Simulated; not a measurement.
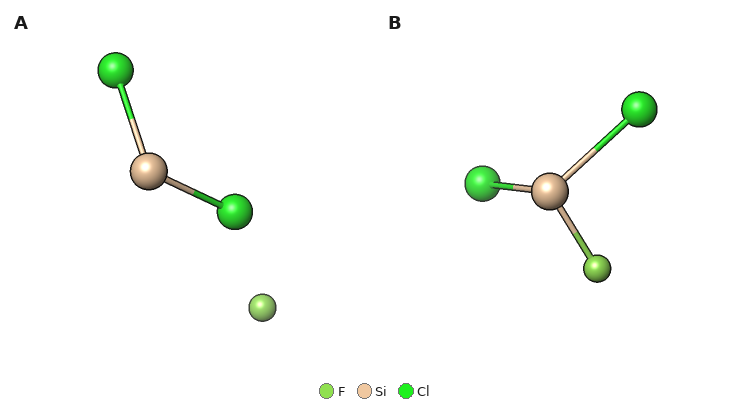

2 stationary structures of one formula. Charge −1, singlet. Geometries: PBE0-D4/def2-TZVPD. Electronic energies: r2SCAN-D4/def2-TZVPPD, without zero-point energy. No frequency run is at hand to confirm each as a minimum.

Rank them by energy, lowest first.

Answer. B is lowest (Cs); A lies 83.4 kcal/mol above it (C1).

Give E(B) − E(A) in kcal/mol at these levels too: RHF-CCSD(T) (frozen core)/def2-TZVPPD; PBE-D4/def2-TZVPPD; ωB97M-V/def2-TZVPPD; PBE0-D4/def2-TZVPD; PBE0-D4/def2-TZVPPD; B3LYP-D4/def2-TZVPPD; r2SCAN-D4/def2-TZVPPD.

```tsv
level	E(B) − E(A) (kcal/mol)
RHF-CCSD(T) (frozen core)/def2-TZVPPD	−87.3
PBE-D4/def2-TZVPPD	−76.2
ωB97M-V/def2-TZVPPD	−87.7
PBE0-D4/def2-TZVPD	−85.8
PBE0-D4/def2-TZVPPD	−85.8
B3LYP-D4/def2-TZVPPD	−82.8
r2SCAN-D4/def2-TZVPPD	−83.4
```

Timing: 14 timed runs behind this (inputs of 4 atoms) needed 2.4 to 70 s of wall time each (median 7.5 s), on 2 threads of Arm Neoverse V2. The hosts were shared, so the times are rough. The program was a development build.
